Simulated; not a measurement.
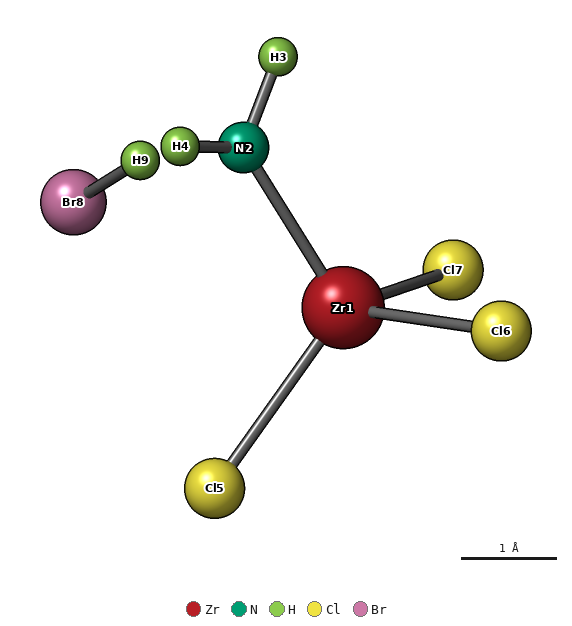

Figure 1. The starting structure (ball-and-stick view, seen at a tilt; atoms are numbered from 1 in the order of the input). Sticks mark near contacts. Bond lengths as drawn: Br–H 1.51 Å, Cl–Zr 2.35 Å, H–N 1.03 Å and N–Zr 2.06 Å.

ZrNH3BrCl3: molecular dynamics (part 1 of 3)

The run: molecular dynamics of ZrNH3BrCl3. Method and program: RKS PBE/def2-SVP.

It belongs to a series of runs on one base structure; here: dynamics from the highest image of the converged band. Figures and captions count atoms from 1; the log counts them from 0 in places.

### The input
```yaml
crystal:
  periodic: [false, false, false]
  atoms:
    - { symbol: Zr, position_ang: [0.004488, 0.027493, 0.073386] }
    - { symbol: "N", position_ang: [0.06368, -0.06233, 2.134258] }
    - { symbol: H, position_ang: [-0.750865, -0.321239, 2.709418] }
    - { symbol: H, position_ang: [0.678117, 0.535237, 2.705835] }
    - { symbol: Cl, position_ang: [2.159754, 0.378852, -0.782939] }
    - { symbol: Cl, position_ang: [-1.176757, 1.994515, -0.413642] }
    - { symbol: Cl, position_ang: [-1.323428, -1.71045, -0.774043] }
    - { symbol: Br, position_ang: [1.7105, -2.810741, 1.693271] }
    - { symbol: H, position_ang: [0.967313, -1.569739, 2.112055] }
basis:
  gaussian: { orbitals: def2-SVP }
hamiltonian:
  xc: pbe
md:
  timestep: 0.5
  n_steps: 200
  ensemble: nve
  temperature: 100.0
  initial_velocities: maxwell_boltzmann
  seed: 4957
```

Launched with:
```bash
dft run input.yaml --threads 4 --pin off --max-ram 5120MiB --backend cpu --events-out ev --progress --plain --runs-dir out
```

### The program's output
```
Engine: dft, x86_64-unknown-linux-gnu
Functional definition: PBE
  parameter kappa = 0.804
  parameter beta = 0.06672455060314922
  exchange = pbe_x(kappa = kappa, mu = beta*pi^2/3)
  correlation = pbe_c(beta = beta)
1554 factors; their error is unknown
mean field evaluation 1: about -110384.5062 eV, gradient 6.4e1 eV
mean field evaluation 2: about -110315.9395 eV, gradient 1.6e2 eV
mean field evaluation 4: about -110390.7854 eV, gradient 2.9e1 eV
mean field evaluation 8: about -110393.0060 eV, gradient 1.4e-1 eV
mean field evaluation 16: about -110392.9017 eV, gradient 2.3e-3 eV
mean field -110392.90173848 eV, -4056.8643118927 hartree, gradient 2.0e-5 eV, S^2 0.000000; 0 other end points of the search recorded, 0 dependent functions left out
the calculation of the forces begins
reference -110392.90182520 eV, -4056.8643150795 hartree; 54, 54 occupied and 92, 92 virtual orbitals, 1554 factors
md step     0: t =     0.00 fs  T =   100.0 K  F+E_penalty+E_count = -110392.90173848 eV  E_kin = 0.090482 eV  conserved = -110392.81125648 eV  (30 SCF iters)
these checks for a lower state are left out or cut short: starts, cluster_reference, orbital_swaps, neighbouring_geometries, increment
1554 factors; their error is unknown
mean field -110392.90099139 eV, -4056.8642844379 hartree, gradient 2.1e-5 eV, S^2 0.000000; 0 other end points of the search recorded, 0 dependent functions left out
the calculation of the forces begins
reference -110392.90107812 eV, -4056.8642876249 hartree; 54, 54 occupied and 92, 92 virtual orbitals, 1554 factors
md step     1: t =     0.50 fs  T =    99.2 K  F+E_penalty+E_count = -110392.90099139 eV  E_kin = 0.089752 eV  conserved = -110392.81123956 eV  (30 SCF iters)
[... from here on the SCF iterations and repeated set-up lines of each step are left out, up to the last step ...]
md step     2: t =     1.00 fs  T =    97.1 K  F+E_penalty+E_count = -110392.89902781 eV  E_kin = 0.087836 eV  conserved = -110392.81119132 eV  (32 SCF iters)
md step     3: t =     1.50 fs  T =    94.5 K  F+E_penalty+E_count = -110392.89660452 eV  E_kin = 0.085473 eV  conserved = -110392.81113138 eV  (32 SCF iters)
md step     4: t =     2.00 fs  T =    92.4 K  F+E_penalty+E_count = -110392.89465411 eV  E_kin = 0.083567 eV  conserved = -110392.81108691 eV  (31 SCF iters)
md step     5: t =     2.50 fs  T =    91.5 K  F+E_penalty+E_count = -110392.89386545 eV  E_kin = 0.082787 eV  conserved = -110392.81107862 eV  (25 SCF iters)
md step     6: t =     3.00 fs  T =    92.0 K  F+E_penalty+E_count = -110392.89436424 eV  E_kin = 0.083254 eV  conserved = -110392.81111031 eV  (25 SCF iters)
md step     7: t =     3.50 fs  T =    93.4 K  F+E_penalty+E_count = -110392.89565984 eV  E_kin = 0.084494 eV  conserved = -110392.81116583 eV  (32 SCF iters)
md step     8: t =     4.00 fs  T =    94.7 K  F+E_penalty+E_count = -110392.89688964 eV  E_kin = 0.085671 eV  conserved = -110392.81121899 eV  (32 SCF iters)
md step     9: t =     4.50 fs  T =    95.0 K  F+E_penalty+E_count = -110392.89722335 eV  E_kin = 0.085977 eV  conserved = -110392.81124621 eV  (32 SCF iters)
md step    10: t =     5.00 fs  T =    93.9 K  F+E_penalty+E_count = -110392.89622612 eV  E_kin = 0.084989 eV  conserved = -110392.81123759 eV  (32 SCF iters)
md step    11: t =     5.50 fs  T =    91.5 K  F+E_penalty+E_count = -110392.89401982 eV  E_kin = 0.082821 eV  conserved = -110392.81119865 eV  (32 SCF iters)
md step    12: t =     6.00 fs  T =    88.5 K  F+E_penalty+E_count = -110392.89120261 eV  E_kin = 0.080056 eV  conserved = -110392.81114628 eV  (32 SCF iters)
md step    13: t =     6.50 fs  T =    85.6 K  F+E_penalty+E_count = -110392.88858804 eV  E_kin = 0.077487 eV  conserved = -110392.81110109 eV  (25 SCF iters)
md step    14: t =     7.00 fs  T =    83.8 K  F+E_penalty+E_count = -110392.88688160 eV  E_kin = 0.075802 eV  conserved = -110392.81107992 eV  (25 SCF iters)
md step    15: t =     7.50 fs  T =    83.2 K  F+E_penalty+E_count = -110392.88641460 eV  E_kin = 0.075324 eV  conserved = -110392.81109036 eV  (25 SCF iters)
md step    16: t =     8.00 fs  T =    83.9 K  F+E_penalty+E_count = -110392.88702388 eV  E_kin = 0.075895 eV  conserved = -110392.81112850 eV  (25 SCF iters)
md step    17: t =     8.50 fs  T =    85.0 K  F+E_penalty+E_count = -110392.88811378 eV  E_kin = 0.076934 eV  conserved = -110392.81118014 eV  (32 SCF iters)
md step    18: t =     9.00 fs  T =    85.8 K  F+E_penalty+E_count = -110392.88888045 eV  E_kin = 0.077655 eV  conserved = -110392.81122535 eV  (32 SCF iters)
md step    19: t =     9.50 fs  T =    85.5 K  F+E_penalty+E_count = -110392.88862570 eV  E_kin = 0.077380 eV  conserved = -110392.81124524 eV  (31 SCF iters)
md step    20: t =    10.00 fs  T =    83.8 K  F+E_penalty+E_count = -110392.88705089 eV  E_kin = 0.075821 eV  conserved = -110392.81122968 eV  (31 SCF iters)
md step    21: t =    10.50 fs  T =    80.9 K  F+E_penalty+E_count = -110392.88441123 eV  E_kin = 0.073228 eV  conserved = -110392.81118277 eV  (32 SCF iters)
md step    22: t =    11.00 fs  T =    77.7 K  F+E_penalty+E_count = -110392.88144486 eV  E_kin = 0.070321 eV  conserved = -110392.81112348 eV  (25 SCF iters)
md step    23: t =    11.50 fs  T =    75.1 K  F+E_penalty+E_count = -110392.87907503 eV  E_kin = 0.067997 eV  conserved = -110392.81107828 eV  (24 SCF iters)
md step    24: t =    12.00 fs  T =    74.0 K  F+E_penalty+E_count = -110392.87800067 eV  E_kin = 0.066932 eV  conserved = -110392.81106873 eV  (25 SCF iters)
md step    25: t =    12.50 fs  T =    74.3 K  F+E_penalty+E_count = -110392.87836928 eV  E_kin = 0.067270 eV  conserved = -110392.81109926 eV  (25 SCF iters)
md step    26: t =    13.00 fs  T =    75.8 K  F+E_penalty+E_count = -110392.87970823 eV  E_kin = 0.068553 eV  conserved = -110392.81115498 eV  (24 SCF iters)
md step    27: t =    13.50 fs  T =    77.3 K  F+E_penalty+E_count = -110392.88115244 eV  E_kin = 0.069943 eV  conserved = -110392.81120965 eV  (25 SCF iters)
md step    28: t =    14.00 fs  T =    78.0 K  F+E_penalty+E_count = -110392.88184734 eV  E_kin = 0.070608 eV  conserved = -110392.81123925 eV  (32 SCF iters)
md step    29: t =    14.50 fs  T =    77.5 K  F+E_penalty+E_count = -110392.88132163 eV  E_kin = 0.070089 eV  conserved = -110392.81123277 eV  (32 SCF iters)
md step    30: t =    15.00 fs  T =    75.7 K  F+E_penalty+E_count = -110392.87966323 eV  E_kin = 0.068468 eV  conserved = -110392.81119528 eV  (32 SCF iters)
md step    31: t =    15.50 fs  T =    73.3 K  F+E_penalty+E_count = -110392.87744612 eV  E_kin = 0.066302 eV  conserved = -110392.81114373 eV  (25 SCF iters)
md step    32: t =    16.00 fs  T =    71.1 K  F+E_penalty+E_count = -110392.87546884 eV  E_kin = 0.064370 eV  conserved = -110392.81109918 eV  (25 SCF iters)
md step    33: t =    16.50 fs  T =    70.0 K  F+E_penalty+E_count = -110392.87442607 eV  E_kin = 0.063348 eV  conserved = -110392.81107854 eV  (25 SCF iters)
md step    34: t =    17.00 fs  T =    70.2 K  F+E_penalty+E_count = -110392.87464086 eV  E_kin = 0.063552 eV  conserved = -110392.81108927 eV  (25 SCF iters)
md step    35: t =    17.50 fs  T =    71.6 K  F+E_penalty+E_count = -110392.87594604 eV  E_kin = 0.064819 eV  conserved = -110392.81112726 eV  (25 SCF iters)
md step    36: t =    18.00 fs  T =    73.6 K  F+E_penalty+E_count = -110392.87774885 eV  E_kin = 0.066570 eV  conserved = -110392.81117846 eV  (25 SCF iters)
md step    37: t =    18.50 fs  T =    75.2 K  F+E_penalty+E_count = -110392.87925266 eV  E_kin = 0.068029 eV  conserved = -110392.81122348 eV  (32 SCF iters)
md step    38: t =    19.00 fs  T =    75.7 K  F+E_penalty+E_count = -110392.87976241 eV  E_kin = 0.068518 eV  conserved = -110392.81124409 eV  (31 SCF iters)
md step    39: t =    19.50 fs  T =    74.9 K  F+E_penalty+E_count = -110392.87896893 eV  E_kin = 0.067739 eV  conserved = -110392.81123038 eV  (32 SCF iters)
md step    40: t =    20.00 fs  T =    72.8 K  F+E_penalty+E_count = -110392.87710022 eV  E_kin = 0.065914 eV  conserved = -110392.81118592 eV  (31 SCF iters)
md step    41: t =    20.50 fs  T =    70.4 K  F+E_penalty+E_count = -110392.87485868 eV  E_kin = 0.063730 eV  conserved = -110392.81112864 eV  (25 SCF iters)
md step    42: t =    21.00 fs  T =    68.6 K  F+E_penalty+E_count = -110392.87313842 eV  E_kin = 0.062054 eV  conserved = -110392.81108432 eV  (24 SCF iters)
md step    43: t =    21.50 fs  T =    68.0 K  F+E_penalty+E_count = -110392.87262701 eV  E_kin = 0.061553 eV  conserved = -110392.81107431 eV  (32 SCF iters)
md step    44: t =    22.00 fs  T =    68.9 K  F+E_penalty+E_count = -110392.87347855 eV  E_kin = 0.062375 eV  conserved = -110392.81110401 eV  (25 SCF iters)
md step    45: t =    22.50 fs  T =    70.8 K  F+E_penalty+E_count = -110392.87523206 eV  E_kin = 0.064073 eV  conserved = -110392.81115947 eV  (25 SCF iters)
md step    46: t =    23.00 fs  T =    72.7 K  F+E_penalty+E_count = -110392.87702536 eV  E_kin = 0.065811 eV  conserved = -110392.81121484 eV  (32 SCF iters)
md step    47: t =    23.50 fs  T =    73.8 K  F+E_penalty+E_count = -110392.87799257 eV  E_kin = 0.066747 eV  conserved = -110392.81124571 eV  (32 SCF iters)
md step    48: t =    24.00 fs  T =    73.4 K  F+E_penalty+E_count = -110392.87764211 eV  E_kin = 0.066402 eV  conserved = -110392.81124045 eV  (32 SCF iters)
md step    49: t =    24.50 fs  T =    71.7 K  F+E_penalty+E_count = -110392.87604189 eV  E_kin = 0.064838 eV  conserved = -110392.81120372 eV  (31 SCF iters)
md step    50: t =    25.00 fs  T =    69.2 K  F+E_penalty+E_count = -110392.87375254 eV  E_kin = 0.062600 eV  conserved = -110392.81115263 eV  (32 SCF iters)
md step    51: t =    25.50 fs  T =    66.8 K  F+E_penalty+E_count = -110392.87156638 eV  E_kin = 0.060458 eV  conserved = -110392.81110790 eV  (25 SCF iters)
md step    52: t =    26.00 fs  T =    65.3 K  F+E_penalty+E_count = -110392.87018017 eV  E_kin = 0.059094 eV  conserved = -110392.81108653 eV  (25 SCF iters)
md step    53: t =    26.50 fs  T =    65.0 K  F+E_penalty+E_count = -110392.86992922 eV  E_kin = 0.058833 eV  conserved = -110392.81109579 eV  (25 SCF iters)
md step    54: t =    27.00 fs  T =    65.8 K  F+E_penalty+E_count = -110392.87067267 eV  E_kin = 0.059542 eV  conserved = -110392.81113114 eV  (25 SCF iters)
md step    55: t =    27.50 fs  T =    67.1 K  F+E_penalty+E_count = -110392.87185938 eV  E_kin = 0.060680 eV  conserved = -110392.81117921 eV  (25 SCF iters)
md step    56: t =    28.00 fs  T =    68.0 K  F+E_penalty+E_count = -110392.87274066 eV  E_kin = 0.061519 eV  conserved = -110392.81122169 eV  (32 SCF iters)
md step    57: t =    28.50 fs  T =    67.9 K  F+E_penalty+E_count = -110392.87265969 eV  E_kin = 0.061418 eV  conserved = -110392.81124142 eV  (32 SCF iters)
md step    58: t =    29.00 fs  T =    66.4 K  F+E_penalty+E_count = -110392.87131990 eV  E_kin = 0.060091 eV  conserved = -110392.81122878 eV  (32 SCF iters)
md step    59: t =    29.50 fs  T =    63.8 K  F+E_penalty+E_count = -110392.86893182 eV  E_kin = 0.057745 eV  conserved = -110392.81118670 eV  (32 SCF iters)
md step    60: t =    30.00 fs  T =    60.8 K  F+E_penalty+E_count = -110392.86616208 eV  E_kin = 0.055031 eV  conserved = -110392.81113137 eV  (25 SCF iters)
md step    61: t =    30.50 fs  T =    58.3 K  F+E_penalty+E_count = -110392.86387579 eV  E_kin = 0.052789 eV  conserved = -110392.81108713 eV  (25 SCF iters)
md step    62: t =    31.00 fs  T =    57.1 K  F+E_penalty+E_count = -110392.86276004 eV  E_kin = 0.051685 eV  conserved = -110392.81107502 eV  (24 SCF iters)
md step    63: t =    31.50 fs  T =    57.4 K  F+E_penalty+E_count = -110392.86300172 eV  E_kin = 0.051900 eV  conserved = -110392.81110149 eV  (24 SCF iters)
md step    64: t =    32.00 fs  T =    58.6 K  F+E_penalty+E_count = -110392.86418998 eV  E_kin = 0.053036 eV  conserved = -110392.81115384 eV  (25 SCF iters)
md step    65: t =    32.50 fs  T =    60.0 K  F+E_penalty+E_count = -110392.86550764 eV  E_kin = 0.054300 eV  conserved = -110392.81120797 eV  (25 SCF iters)
md step    66: t =    33.00 fs  T =    60.6 K  F+E_penalty+E_count = -110392.86611001 eV  E_kin = 0.054871 eV  conserved = -110392.81123900 eV  (32 SCF iters)
md step    67: t =    33.50 fs  T =    60.0 K  F+E_penalty+E_count = -110392.86550409 eV  E_kin = 0.054269 eV  conserved = -110392.81123485 eV  (32 SCF iters)
md step    68: t =    34.00 fs  T =    58.1 K  F+E_penalty+E_count = -110392.86374210 eV  E_kin = 0.052543 eV  conserved = -110392.81119941 eV  (32 SCF iters)
md step    69: t =    34.50 fs  T =    55.5 K  F+E_penalty+E_count = -110392.86136523 eV  E_kin = 0.050216 eV  conserved = -110392.81114932 eV  (25 SCF iters)
md step    70: t =    35.00 fs  T =    53.1 K  F+E_penalty+E_count = -110392.85914788 eV  E_kin = 0.048042 eV  conserved = -110392.81110558 eV  (25 SCF iters)
md step    71: t =    35.50 fs  T =    51.6 K  F+E_penalty+E_count = -110392.85777109 eV  E_kin = 0.046686 eV  conserved = -110392.81108490 eV  (25 SCF iters)
md step    72: t =    36.00 fs  T =    51.4 K  F+E_penalty+E_count = -110392.85755953 eV  E_kin = 0.046465 eV  conserved = -110392.81109405 eV  (24 SCF iters)
md step    73: t =    36.50 fs  T =    52.2 K  F+E_penalty+E_count = -110392.85837212 eV  E_kin = 0.047244 eV  conserved = -110392.81112860 eV  (25 SCF iters)
md step    74: t =    37.00 fs  T =    53.6 K  F+E_penalty+E_count = -110392.85967016 eV  E_kin = 0.048495 eV  conserved = -110392.81117517 eV  (25 SCF iters)
md step    75: t =    37.50 fs  T =    54.7 K  F+E_penalty+E_count = -110392.86072754 eV  E_kin = 0.049512 eV  conserved = -110392.81121582 eV  (32 SCF iters)
md step    76: t =    38.00 fs  T =    54.9 K  F+E_penalty+E_count = -110392.86091049 eV  E_kin = 0.049676 eV  conserved = -110392.81123497 eV  (32 SCF iters)
md step    77: t =    38.50 fs  T =    53.8 K  F+E_penalty+E_count = -110392.85993056 eV  E_kin = 0.048707 eV  conserved = -110392.81122321 eV  (32 SCF iters)
md step    78: t =    39.00 fs  T =    51.7 K  F+E_penalty+E_count = -110392.85798452 eV  E_kin = 0.046801 eV  conserved = -110392.81118320 eV  (32 SCF iters)
md step    79: t =    39.50 fs  T =    49.3 K  F+E_penalty+E_count = -110392.85570664 eV  E_kin = 0.044576 eV  conserved = -110392.81113033 eV  (25 SCF iters)
md step    80: t =    40.00 fs  T =    47.3 K  F+E_penalty+E_count = -110392.85392450 eV  E_kin = 0.042837 eV  conserved = -110392.81108787 eV  (25 SCF iters)
md step    81: t =    40.50 fs  T =    46.7 K  F+E_penalty+E_count = -110392.85329836 eV  E_kin = 0.042222 eV  conserved = -110392.81107621 eV  (24 SCF iters)
md step    82: t =    41.00 fs  T =    47.4 K  F+E_penalty+E_count = -110392.85400712 eV  E_kin = 0.042905 eV  conserved = -110392.81110217 eV  (25 SCF iters)
md step    83: t =    41.50 fs  T =    49.2 K  F+E_penalty+E_count = -110392.85564698 eV  E_kin = 0.044493 eV  conserved = -110392.81115412 eV  (25 SCF iters)
md step    84: t =    42.00 fs  T =    51.1 K  F+E_penalty+E_count = -110392.85741090 eV  E_kin = 0.046203 eV  conserved = -110392.81120777 eV  (25 SCF iters)
md step    85: t =    42.50 fs  T =    52.2 K  F+E_penalty+E_count = -110392.85846142 eV  E_kin = 0.047223 eV  conserved = -110392.81123890 eV  (32 SCF iters)
md step    86: t =    43.00 fs  T =    52.0 K  F+E_penalty+E_count = -110392.85830495 eV  E_kin = 0.047070 eV  conserved = -110392.81123509 eV  (32 SCF iters)
md step    87: t =    43.50 fs  T =    50.6 K  F+E_penalty+E_count = -110392.85698686 eV  E_kin = 0.045786 eV  conserved = -110392.81120046 eV  (32 SCF iters)
md step    88: t =    44.00 fs  T =    48.5 K  F+E_penalty+E_count = -110392.85503346 eV  E_kin = 0.043881 eV  conserved = -110392.81115200 eV  (25 SCF iters)
```

Timing: the PBE/def2-SVP dynamics run behind this (9 atoms in its input) took 4 min of wall time on 4 threads of Intel Xeon 6975P-C (Granite Rapids), with a peak memory of 0.29 GiB. The host was shared with other jobs. The program was a development build.
